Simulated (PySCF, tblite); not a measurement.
# C₄H₁₃NOSi: a rotation path, then NMR shifts on frames

How do NMR shifts of C₄H₁₃NOSi (`CCO[Si@H](N)CC`) change as the atoms move?

The runs use tblite 0.8.0 and PySCF 2.14.0, with density-fitted response routines of our own; the level of theory stands in each step. All values are computed, except where a source is named. Atoms count from 0, in the outputs and in this text.

### Step 1. The molecule as given

20 atoms, charge 0, multiplicity 1; geometry from: GFN2-xTB.

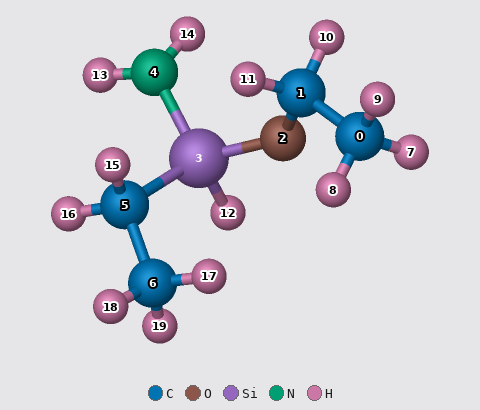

The starting geometry (carbon blue, oxygen brown, silicon purple, nitrogen teal, hydrogen pink), atoms numbered.

### Step 2. A band between two rotamers with GFN2-xTB

What the job is given:

```
{"job": {"kind": "neb", "xc": "GFN2-xTB", "basis": "xTB", "atoms": [0, 1, 2, 3], "turn": 120}, "charge": 0, "multiplicity": 1}
C      2.305482    -1.481842     0.402996
C      1.835911    -0.033794     0.354637
O      0.997735     0.160926    -0.752142
Si    -0.429692     0.922016    -0.870069
N     -0.242110     2.591791    -0.453351
C     -1.763980     0.273307     0.326119
C     -2.099028    -1.196438     0.095817
H      2.778404    -1.748244    -0.538729
H      1.457546    -2.143669     0.561632
H      3.018101    -1.617019     1.212555
H      2.697612     0.637531     0.249867
H      1.317126     0.222536     1.283796
H     -0.701474     0.591000    -2.268110
H     -1.055288     3.184758    -0.433674
H      0.529088     3.092405    -0.866551
H     -1.426656     0.400017     1.357527
H     -2.678519     0.859556     0.231247
H     -1.202966    -1.808953     0.165621
H     -2.817274    -1.555790     0.832179
H     -2.525167    -1.339416    -0.894402
```

With the program's defaults for keys left out, this is: GFN2-xTB climbing-image nudged elastic band, gas phase.

Started as:

```console
OMP_NUM_THREADS=1 python probes_run.py task.json out
```

This one command runs all jobs of the session in turn.

What it wrote:

```text
image   E - E0 / eV
  0       0.0000
  1      -0.0000
  2      -0.0042
  3      -0.0046
  4      -0.0002
  5       0.0019
  6      -0.0073
  7      -0.0270
  8      -0.0495
```

The final band, with the dihedral C0–C1–O2–Si3:

| image | dihedral (°) | energy (eV) | energy (kcal/mol) |
| --- | --- | --- | --- |
| 0 | 134 | 0.000 | 0.0 |
| 1 | 156 | 0.000 | 0.0 |
| 2 | 175 | -0.004 | -0.1 |
| 3 | 193 | -0.005 | -0.1 |
| 4 | 212 | 0.000 | 0.0 |
| 5 | 231 | 0.002 | 0.0 |
| 6 | 251 | -0.007 | -0.2 |
| 7 | 271 | -0.027 | -0.6 |
| 8 | 289 | -0.050 | -1.1 |

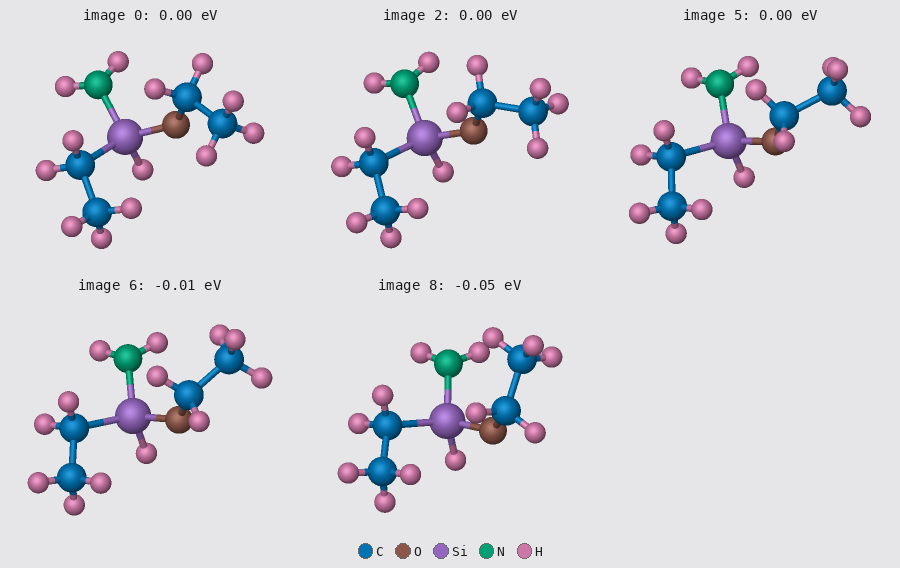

Images along the band.

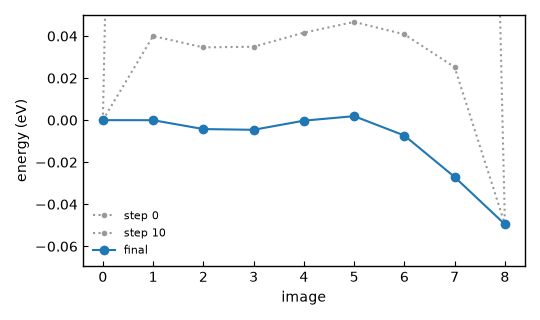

Energy along the band, early and final.

### Step 3. NMR shieldings: image 0, PBE0/pcSseg-1

What the job is given:

```
{"job": {"kind": "nmr", "xc": "PBE0", "basis": "pcSseg-1", "pop": false}, "charge": 0, "multiplicity": 1}
C      2.305500    -1.481800     0.403000
C      1.835900    -0.033800     0.354600
O      0.997700     0.160900    -0.752100
Si    -0.429700     0.922000    -0.870100
N     -0.242100     2.591800    -0.453400
C     -1.764000     0.273300     0.326100
C     -2.099000    -1.196400     0.095800
H      2.778400    -1.748200    -0.538700
H      1.457500    -2.143700     0.561600
H      3.018100    -1.617000     1.212600
H      2.697600     0.637500     0.249900
H      1.317100     0.222500     1.283800
H     -0.701500     0.591000    -2.268100
H     -1.055300     3.184800    -0.433700
H      0.529100     3.092400    -0.866600
H     -1.426700     0.400000     1.357500
H     -2.678500     0.859600     0.231200
H     -1.203000    -1.809000     0.165600
H     -2.817300    -1.555800     0.832200
H     -2.525200    -1.339400    -0.894400
```

Method: GIAO PBE0/pcSseg-1 NMR shielding, non-relativistic, gas phase.

What it wrote:

```text
coarse grid: 16176 points
cycle   1  E = -579.0996311559  dE =  5.859e-01  |g| = 8.075e-01  |ddm| = 3.782e+00
cycle   2  E = -578.9779682813  dE =  1.217e-01  |g| = 1.140e+00  |ddm| = 1.636e+00
cycle   3  E = -579.2287113003  dE = -2.507e-01  |g| = 1.259e-01  |ddm| = 1.085e+00
cycle   4  E = -579.2314275493  dE = -2.716e-03  |g| = 4.346e-02  |ddm| = 1.157e-01
cycle   5  E = -579.2318213276  dE = -3.938e-04  |g| = 8.751e-03  |ddm| = 4.094e-02
cycle   6  E = -579.2318345285  dE = -1.320e-05  |g| = 3.681e-03  |ddm| = 9.902e-03
cycle   7  E = -579.2318374761  dE = -2.948e-06  |g| = 3.577e-04  |ddm| = 3.004e-03
final grid: 148800 points
cycle   8  E = -579.2807165968  dE = -3.154e-05  |g| = 1.236e-02  |ddm| = 2.498e-02
cycle   9  E = -579.2806868466  dE =  2.975e-05  |g| = 1.765e-02  |ddm| = 2.032e-02
cycle  10  E = -579.2807474965  dE = -6.065e-05  |g| = 1.607e-03  |ddm| = 1.250e-02
cycle  11  E = -579.2807480339  dE = -5.373e-07  |g| = 1.718e-04  |ddm| = 1.406e-03
cycle  12  E = -579.2807480397  dE = -5.816e-09  |g| = 5.669e-05  |ddm| = 2.063e-04
cycle  13  E = -579.2807480403  dE = -5.941e-10  |g| = 2.017e-05  |ddm| = 6.325e-05
converged SCF energy = -579.2807480403

GIAO shielding tensors (ppm)
atom      isotropic    diamagn.    paramagn.     s11        s22        s33       span
  0 C      165.403     248.064     -82.661    147.661    163.174    185.374     37.714
  1 C      125.945     243.998    -118.053     95.994    115.273    166.566     70.571
  2 O      290.307     400.902    -110.595    259.885    284.860    326.175     66.290
  3 Si     364.046     881.802    -517.757    333.756    377.335    381.045     47.289
  4 N      241.180     317.616     -76.436    207.026    252.982    263.533     56.507
  5 C      177.560     256.795     -79.235    169.860    172.024    190.796     20.937
  6 C      177.884     248.099     -70.215    172.532    173.991    187.130     14.598
  7 H       30.127      29.098       1.029     26.659     28.188     35.534      8.875
  8 H       30.364      31.312      -0.948     26.061     30.203     34.828      8.766
  9 H       30.762      28.120       2.642     26.884     27.533     37.869     10.985
 10 H       27.647      29.667      -2.020     21.800     27.775     33.366     11.566
 11 H       27.679      32.769      -5.090     22.710     28.594     31.732      9.021
 12 H       26.750      31.465      -4.714     23.465     24.620     32.166      8.701
 13 H       31.539      30.821       0.717     24.410     28.003     42.203     17.793
 14 H       31.228      30.866       0.362     23.858     27.450     42.375     18.517
 15 H       30.760      34.726      -3.965     27.242     29.538     35.501      8.259
 16 H       31.429      31.964      -0.536     26.060     30.779     37.446     11.386
 17 H       30.747      32.664      -1.917     25.053     30.741     36.446     11.393
 18 H       30.469      29.178       1.291     25.468     27.882     38.057     12.589
 19 H       30.786      30.407       0.379     26.539     28.439     37.380     10.841
```

It took 26 s on 1 thread of Intel Xeon Platinum 8375C at 2.90GHz, shared host; peak memory 0.86 GiB.

The references, computed at this level on geometries of the same kind, shield at (ppm): 1H TMS 31.72, 13C TMS 186.9, 29Si TMS 349.2, 15N NH3 267.7, 17O H2O 336.1. Their shielding less the atom's gives the shift. The references are single molecules in the gas phase, so shifts against H2O, NH3, PH3, H3PO4 or CFCl3 are not on the usual liquid scales and can be off by tens of ppm. Each atom is listed at this fixed geometry, with no averaging over motion; a spectrum would average atoms that exchange fast.

| atoms | environment | σ (ppm) | δ (ppm) |
| --- | --- | --- | --- |
| C1 | sp3 CH2 bonded to O | 125.9 | 61.0 |
| C0 | methyl carbon | 165.4 | 21.5 |
| C5 | sp3 CH2 bonded to Si | 177.6 | 9.4 |
| C6 | methyl carbon | 177.9 | 9.0 |
| H12 | hydrogen on a silicon bonded to C, N, O | 26.75 | 4.97 |
| H10 | hydrogen on an sp3 CH2 bonded to O | 27.65 | 4.07 |
| H11 | hydrogen on an sp3 CH2 bonded to O | 27.68 | 4.04 |
| H7 | hydrogen on a methyl carbon | 30.13 | 1.59 |
| H8 | hydrogen on a methyl carbon | 30.36 | 1.35 |
| H18 | hydrogen on a methyl carbon | 30.47 | 1.25 |
| H17 | hydrogen on a methyl carbon | 30.75 | 0.97 |
| H15 | hydrogen on an sp3 CH2 bonded to Si | 30.76 | 0.96 |
| H9 | hydrogen on a methyl carbon | 30.76 | 0.96 |
| H19 | hydrogen on a methyl carbon | 30.79 | 0.93 |
| H14 | hydrogen on a nitrogen bonded to Si | 31.23 | 0.49 |
| H16 | hydrogen on an sp3 CH2 bonded to Si | 31.43 | 0.29 |
| H13 | hydrogen on a nitrogen bonded to Si | 31.54 | 0.18 |
| O2 | oxygen bonded to C, Si | 290.3 | 45.8 |
| Si3 | silicon bonded to C, N, O, H | 364.0 | -14.9 |
| N4 | nitrogen bonded to Si, 2 H | 241.2 | 26.5 |

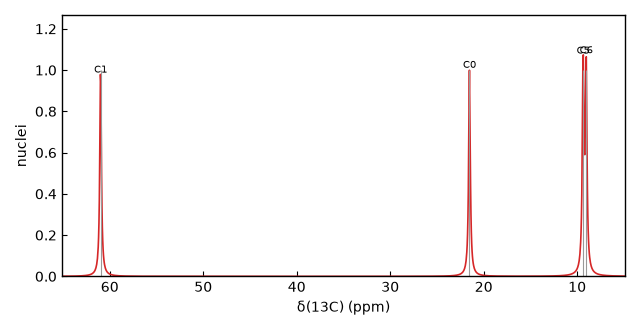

13C lines at the computed shifts, without couplings. Lines are broadened to a width of 0.21 ppm (Lorentzian).

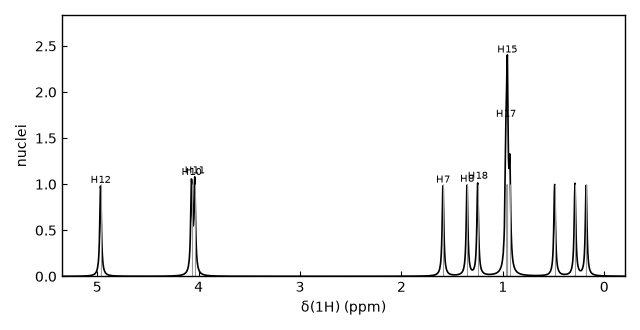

1H lines at the computed shifts, without couplings. Lines are broadened to a width of 0.02 ppm (Lorentzian).

### Step 4. NMR shieldings: image 2, PBE0/pcSseg-1

What the job is given:

```
{"job": {"kind": "nmr", "xc": "PBE0", "basis": "pcSseg-1", "pop": false}, "charge": 0, "multiplicity": 1}
C      2.712900    -1.332300     0.239300
C      1.652400    -0.271800     0.499300
O      0.860500    -0.100900    -0.643900
Si    -0.461500     0.814800    -0.861100
N     -0.091200     2.478200    -0.545300
C     -1.893200     0.388700     0.321000
C     -2.346800    -1.063400     0.202500
H      3.309700    -1.059300    -0.626500
H      2.243500    -2.293700     0.043500
H      3.360500    -1.421400     1.107400
H      2.128700     0.682400     0.755800
H      1.024200    -0.573300     1.345700
H     -0.723900     0.437000    -2.247800
H     -0.824500     3.161400    -0.638400
H      0.755700     2.843100    -0.952100
H     -1.582800     0.578800     1.351000
H     -2.748000     1.040200     0.138000
H     -1.510000    -1.742100     0.350500
H     -3.111300    -1.298400     0.942800
H     -2.760100    -1.257500    -0.784600
```

Method: GIAO PBE0/pcSseg-1 NMR shielding, non-relativistic, gas phase.

What it wrote:

```text
coarse grid: 16176 points
cycle   1  E = -579.1005436882  dE =  5.836e-01  |g| = 8.072e-01  |ddm| = 3.779e+00
cycle   2  E = -578.9782305668  dE =  1.223e-01  |g| = 1.142e+00  |ddm| = 1.636e+00
cycle   3  E = -579.2296158380  dE = -2.514e-01  |g| = 1.258e-01  |ddm| = 1.083e+00
cycle   4  E = -579.2323285672  dE = -2.713e-03  |g| = 4.337e-02  |ddm| = 1.139e-01
cycle   5  E = -579.2327199345  dE = -3.914e-04  |g| = 8.784e-03  |ddm| = 4.047e-02
cycle   6  E = -579.2327332962  dE = -1.336e-05  |g| = 3.670e-03  |ddm| = 9.869e-03
cycle   7  E = -579.2327362332  dE = -2.937e-06  |g| = 3.531e-04  |ddm| = 2.972e-03
final grid: 148800 points
cycle   8  E = -579.2811474378  dE = -3.296e-05  |g| = 1.208e-02  |ddm| = 2.400e-02
cycle   9  E = -579.2811208260  dE =  2.661e-05  |g| = 1.697e-02  |ddm| = 1.948e-02
cycle  10  E = -579.2811774591  dE = -5.663e-05  |g| = 1.631e-03  |ddm| = 1.180e-02
cycle  11  E = -579.2811780115  dE = -5.525e-07  |g| = 1.651e-04  |ddm| = 1.431e-03
cycle  12  E = -579.2811780166  dE = -5.089e-09  |g| = 5.750e-05  |ddm| = 1.952e-04
cycle  13  E = -579.2811780173  dE = -6.430e-10  |g| = 1.896e-05  |ddm| = 6.504e-05
converged SCF energy = -579.2811780173

GIAO shielding tensors (ppm)
atom      isotropic    diamagn.    paramagn.     s11        s22        s33       span
  0 C      166.286     246.481     -80.195    149.091    163.779    185.990     36.899
  1 C      126.620     244.899    -118.278     99.575    113.636    166.651     67.076
  2 O      290.185     400.494    -110.309    268.365    292.739    309.452     41.087
  3 Si     364.234     881.979    -517.745    335.960    376.245    380.497     44.537
  4 N      243.555     317.937     -74.382    210.976    254.421    265.268     54.292
  5 C      177.111     256.549     -79.438    169.495    171.654    190.185     20.690
  6 C      178.366     247.524     -69.158    173.576    173.971    187.551     13.975
  7 H       30.243      28.744       1.499     26.481     28.567     35.682      9.201
  8 H       30.174      29.799       0.375     26.236     28.961     35.326      9.091
  9 H       30.772      27.603       3.170     26.805     27.758     37.753     10.948
 10 H       27.597      31.384      -3.787     21.545     28.747     32.501     10.956
 11 H       27.792      33.172      -5.379     22.119     29.273     31.985      9.866
 12 H       26.729      31.588      -4.859     23.466     24.568     32.152      8.686
 13 H       31.578      30.853       0.725     24.439     27.997     42.298     17.858
 14 H       31.277      31.424      -0.147     23.841     27.745     42.244     18.403
 15 H       30.720      34.535      -3.815     27.099     29.600     35.461      8.362
 16 H       31.379      31.730      -0.351     26.056     30.770     37.312     11.256
 17 H       30.737      32.460      -1.723     25.211     30.720     36.281     11.070
 18 H       30.465      28.838       1.627     25.417     27.866     38.111     12.695
 19 H       30.793      30.168       0.624     26.511     28.438     37.428     10.917
```

Run time: 26 s. Hardware: 1 thread of Intel Xeon Platinum 8375C at 2.90GHz, shared host; peak memory 0.88 GiB.

In short: δ C1 60.3, C0 20.6, C5 9.8, C6 8.6, H12 4.99, H10 4.12 ppm.

(Part 1 of 2 ends here.)
